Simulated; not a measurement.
## Electronic structure of C3H9AlS3 in real space

Input

```
crystal:
  periodic: [false, false, false]
  atoms:
    - {symbol: C, position_ang: [0.577354, -1.998151, 2.282581]}
    - {symbol: S, position_ang: [-0.546198, -1.928843, 0.846234]}
    - {symbol: Al, position_ang: [-0.000938, -0.001930, 0.002339]}
    - {symbol: S, position_ang: [1.539322, 1.202846, 0.950368]}
    - {symbol: C, position_ang: [1.563398, 2.652870, -0.157374]}
    - {symbol: S, position_ang: [-0.996619, 0.720920, -1.788946]}
    - {symbol: C, position_ang: [-2.145145, -0.658840, -2.116823]}
    - {symbol: H, position_ang: [0.385666, -1.178343, 2.972858]}
    - {symbol: H, position_ang: [0.377331, -2.941608, 2.789077]}
    - {symbol: H, position_ang: [1.619609, -1.978919, 1.968538]}
    - {symbol: H, position_ang: [2.317339, 3.333269, 0.236674]}
    - {symbol: H, position_ang: [1.838280, 2.369083, -1.171867]}
    - {symbol: H, position_ang: [0.599417, 3.158807, -0.165109]}
    - {symbol: H, position_ang: [-2.705474, -0.391490, -3.011923]}
    - {symbol: H, position_ang: [-2.841447, -0.796526, -1.291289]}
    - {symbol: H, position_ang: [-1.604793, -1.585845, -2.301140]}
basis:
  gaussian: {orbitals: def2-TZVPP}
hamiltonian: {xc: pbe0, dispersion: d4}
output: {orbitals: {seedname: orbitals}}
```

Command:

```sh
dft run in.yaml --threads 2 --pin off --events-out ev --progress --plain --max-ram 22528MiB --backend cuda --devices 0, --max-vram 18GiB
```

Geometry: PBE0-D4/def2-TZVP.

Method: RKS PBE0-D4/def2-TZVPP.

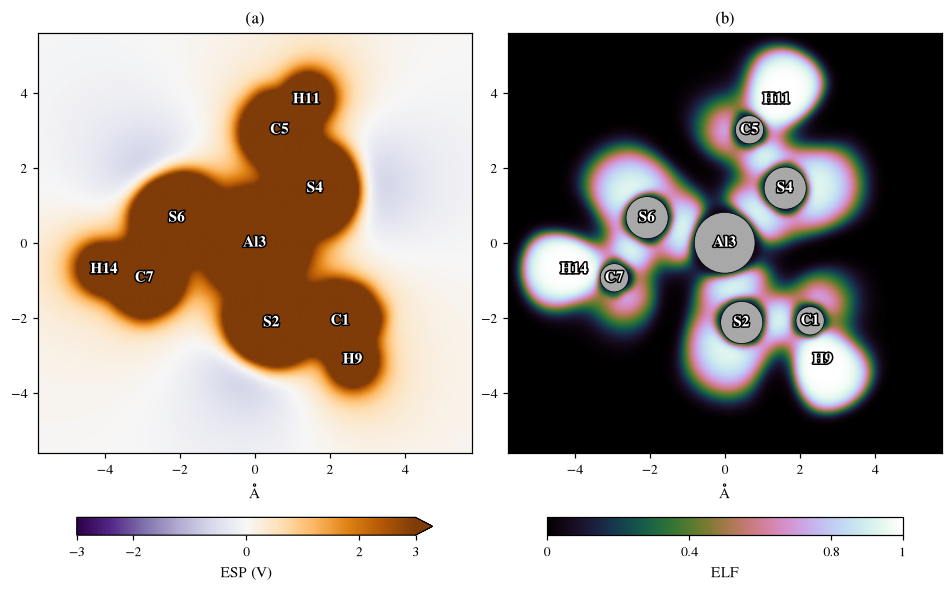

Figure 1. (a) electrostatic potential; (b) ELF on the plane of atoms S2, C1 and H9. Grey discs cover the atomic cores in the ELF map.

What do the fields say about this system?

- The section cuts through C, S, Al and H sites.
- C–S (1.82 Å): the ELF peaks at about 0.90 between the atoms: a covalent bond.
- Al–S (2.17 Å): the ELF peaks at about 0.90 in the valence shell of S, 1.0 Å from its nucleus, and is about 0.90 at the midpoint.
- C–H (1.09 Å): the ELF climbs to about 1 towards the hydrogen, as it does in any bond to H; an ordinary covalent bond to hydrogen.
- The ELF also peaks beside S2, S6 and S4, away from the bonds: lone-pair regions.
- In this plane, outside the dense part of the molecule, the potential is most negative (−0.6 V) near S2, S4 and S6.

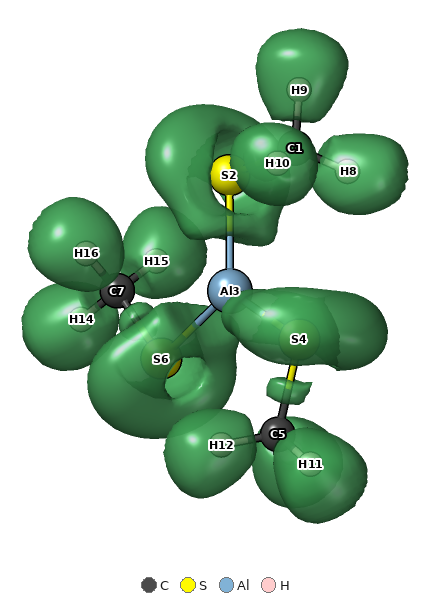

Figure 2. Isosurface of the electron localisation function at 0.8 (green), seen at an oblique angle. Only the valence region is drawn (cores and ρ < 0.01 e/Å³ removed).

Describe the localisation domains.

The ELF exceeds this value in three regions between bonded C–S atoms (shared pairs), nine regions around hydrogen nuclei and three regions on S in which the atom's valence shell and bonds are merged.

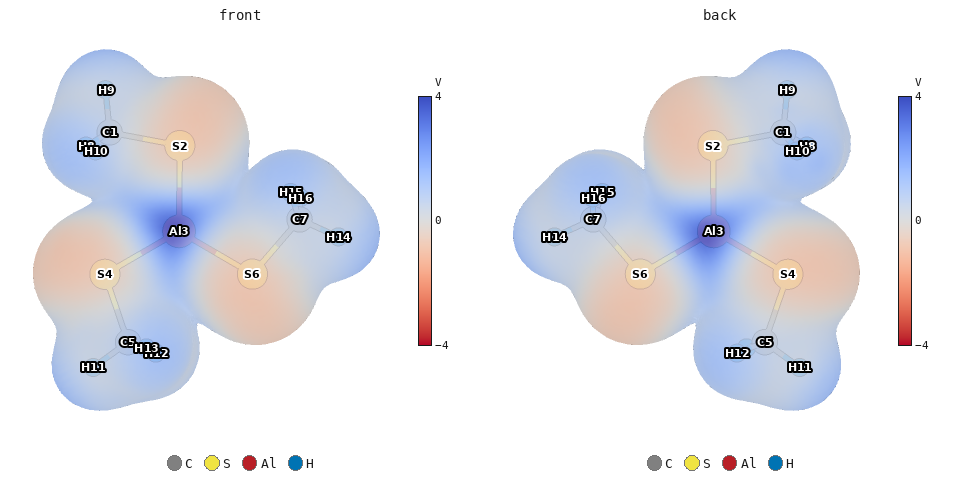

Figure 3. The electrostatic potential painted on the density surface at 0.004 e/bohr³, seen from the front and from behind; red is negative and blue positive.

Describe the electrostatic potential map.

The most negative region (about −0.8 V) lies over S2, S4 and S6, the most positive (about +3.1 V) over Al3.

The PBE0-D4/def2-TZVPP single point behind this (16 atoms in its input) took 6.5 s on one NVIDIA H100 GPU, with 2 threads of AMD EPYC 7R13. The host and GPU were shared, so the time is rough. The program was a development build.
